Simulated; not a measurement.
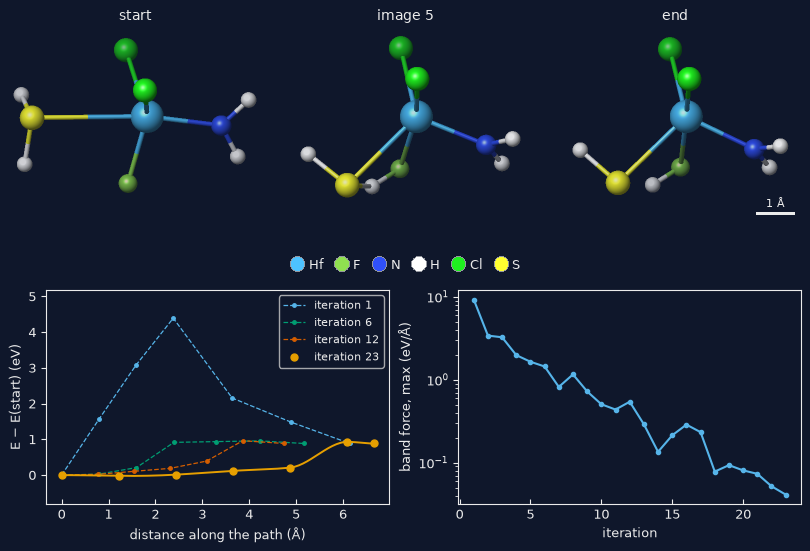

NEB run on HfNH₄SCl₂F. Images are numbered from 0 (start) to 6 (end). The plot follows the band through its iterations. A ball-and-stick model, seen face on.

All numbers below come from an electronic-structure code, RKS B3LYP-D4/def2-SVP. Set-up: 5 movable images; climbing image; force threshold 0.05 eV/Å; iteration limit 60; starting path through a guess of the saddle point.

Question: Judge this run.

Answer: The result is final at these settings. The band converged in 23 iterations. The largest component of the band force went from 9.3 to 0.041 eV/Å. The climbing image converged on the top of the path. Its vibrational analysis gives one imaginary mode (365i cm⁻¹), as a transition state must have. The first iteration put the highest image at 4.39 eV. The highest point, image 5, lies 0.93 eV above the start and 0.05 eV above the end; the end is at +0.88 eV relative to the start. Image 1 lies below both ends, at −0.02 eV, which points to an intermediate minimum that so few images don't resolve.

Wall times: B3LYP-D4/def2-SVP vibrational analysis, 2.3 min; B3LYP-D4/def2-SVP path search (10 atoms), 7 min. They ran on 4 threads of Arm Neoverse V2. This isn't a like-for-like benchmark. The hosts were shared, and the program was a development build.
